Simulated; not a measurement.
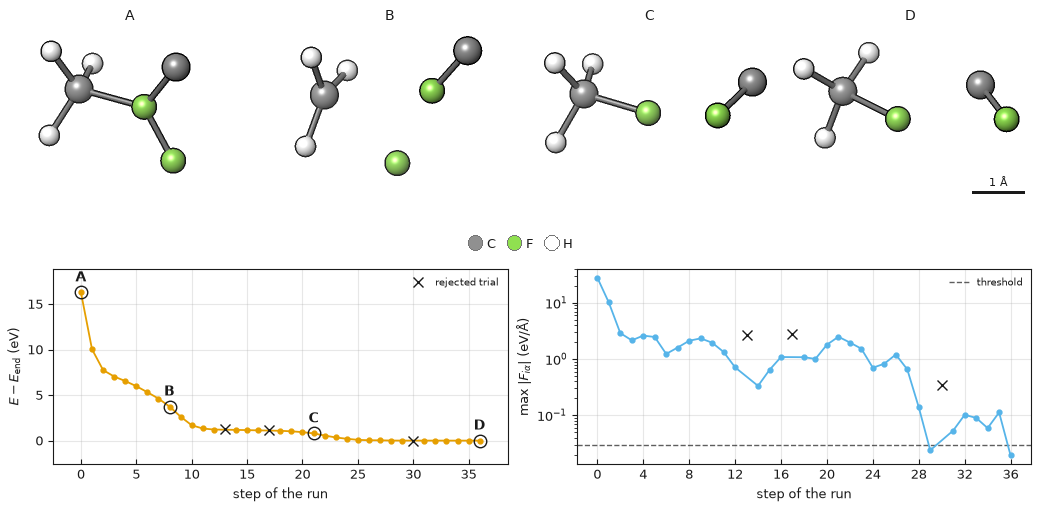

Frames of a relaxation of C₂H₃F₂ (charge +1), marked on the history of the run. Style: ball-and-stick. Shown at a tilt.



Level of theory: RKS PBE-D4/def2-SVP.

Input
```yaml
crystal:
  periodic: [false, false, false]
  atoms:
    - {symbol: C, position_ang: [-0.355979, 0.545929, -0.084839]}
    - {symbol: C, position_ang: [1.464235, -0.675094, 0.790068]}
    - {symbol: F, position_ang: [0.391242, -0.658920, 0.156026]}
    - {symbol: F, position_ang: [0.050965, -1.731217, -0.261576]}
    - {symbol: H, position_ang: [0.035622, 0.948271, -1.039899]}
    - {symbol: H, position_ang: [-0.158733, 1.288460, 0.689996]}
    - {symbol: H, position_ang: [-1.414175, 0.324098, -0.233593]}
basis:
  gaussian: {orbitals: def2-SVP}
total_charge: 1
hamiltonian: {xc: pbe, dispersion: d4}
relax: {f_tol: 0.03, max_steps: 250}
```

Command:
```bash
dft run in.yaml --threads 2 --pin off --events-out ev --progress --plain --max-ram 4352MiB
```

Question: Describe the path.

Answer: The largest move after the best rigid fit is that of F3, 1.88 Å. By element the largest moves are F 1.88 Å, C 0.89 Å, H 0.64 Å. Among the contacts that change: C1–F3 1.438 → 3.660 Å, F3–F4 1.200 → 2.258 Å, C1–F4 2.320 → 1.511 Å, C2–F4 2.054 → 1.727 Å. New bonds form: C1–F4 (2.32 → 1.51 Å). Bonds break: C1–F3 (1.44 → 3.66 Å), F3–F4 (1.20 → 2.26 Å). Among the angles between lasting bonds that change: H5–C1–H7 107.4° → 114.0°, H5–C1–H6 107.5° → 114.1°. The energy falls by 16.267 eV in 33 accepted moves (36 points after the start). The largest force component goes from 28 to 0.019 eV/Å. The line search rejected the trial steps at points 13, 17, 30 of the run, counted from 0. The forces were under the threshold at step 29 (counted from 0), but the run went on from there. Cost: 36 s on 2 threads of Arm Neoverse V1, with other jobs on the host. From step 0 to 8: F3 moves most (0.99 Å), energy −12.527 eV. From step 8 to 21: F atoms move most (1.08 Å), energy −2.949 eV. From step 21 to 36: C2 moves most (0.86 Å), energy −0.791 eV.

| step | E − E(0), eV | largest force component, eV/Å | note |
| --- | --- | --- | --- |
| 0 | 0.0000 | 28.1344 |  |
| 1 | -6.2384 | 10.1672 |  |
| 2 | -8.5209 | 2.9051 |  |
| 3 | -9.2323 | 2.1554 |  |
| 4 | -9.7259 | 2.6173 |  |
| 5 | -10.2906 | 2.4740 |  |
| 6 | -10.9529 | 1.2357 |  |
| 7 | -11.6526 | 1.6062 |  |
| 8 | -12.5271 | 2.1199 |  |
| 9 | -13.6428 | 2.3373 |  |
| 10 | -14.5796 | 1.9584 |  |
| 11 | -14.9360 | 1.3408 |  |
| 13 | -15.0393 | 2.6574 | rejected |
| 14 | -15.0882 | 0.3337 |  |
| 15 | -15.1133 | 0.6424 |  |
| 17 | -15.1310 | 2.8469 | rejected |
| 18 | -15.1872 | 1.0805 |  |
| 20 | -15.3353 | 1.8007 |  |
| 21 | -15.4758 | 2.4974 |  |
| 22 | -15.7076 | 1.9735 |  |
| 24 | -16.0647 | 0.7017 |  |
| 25 | -16.1819 | 0.8273 |  |
| 26 | -16.2255 | 1.2065 |  |
| 28 | -16.2594 | 0.1393 |  |
| 29 | -16.2637 | 0.0239 |  |
| 31 | -16.2647 | 0.0536 |  |
| 32 | -16.2651 | 0.1020 |  |
| 33 | -16.2657 | 0.0900 |  |
| 35 | -16.2669 | 0.1123 |  |
| 36 | -16.2671 | 0.0193 |  |
